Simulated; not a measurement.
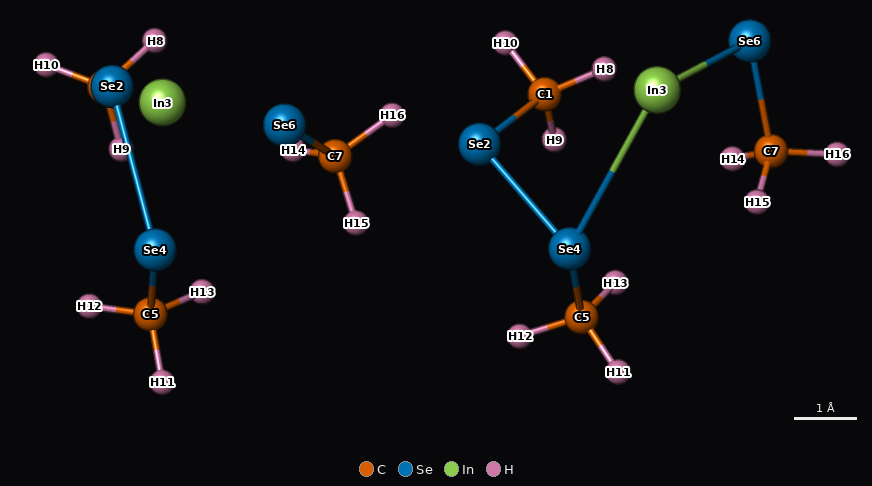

Two geometries of C₃H₉InSe₃ (coarse preliminary run), drawn at one scale. One is the start of a relaxation, the other its converged end. The picture is a ball-and-stick view, seen at a tilt.

Level of theory: RKS PBE-D4/def2-SVP. Settings: force threshold 0.03 eV/Å; at most 200 steps.

> Which geometry has the lower energy?

The right one is the relaxed one. The start comes from a force field. The largest move after the best rigid fit is that of In3, 1.71 Å. Largest moves by element: In 1.71 Å, Se 1.56 Å, H 1.22 Å, C 0.36 Å. Among the contacts that change: Se2–Se6 2.900 → 4.674 Å, Se4–Se6 2.916 → 4.493 Å, In3–Se6 3.537 → 2.709 Å, Se2–Se4 2.841 → 2.363 Å. New bonds form: In3–Se6 (3.54 → 2.71 Å). Bond angles that change, for instance: Se2–C1–H10 110.8° → 104.5°, Se4–C5–H11 112.0° → 106.0°, H9–C1–H10 114.6° → 109.0°. Among other motions, torsion angles change about C1–Se2 by about 60°, Se2–Se4 by about 55°. After 24 accepted moves (25 points after the start) the energy has fallen by 101.9 kcal/mol. Largest force component: 2.8 eV/Å at the start, 0.018 eV/Å at the end. The line search rejected the trial step at point 22 of the run, counted from 0. The forces were under the threshold at step 17 (counted from 0), but the run went on from there. The run took about 40 s of wall time on a shared GPU.

Hardware used: one NVIDIA H100 GPU, with 4 threads of AMD EPYC 7R13. The host and GPU were shared with other jobs. The program was a development build.
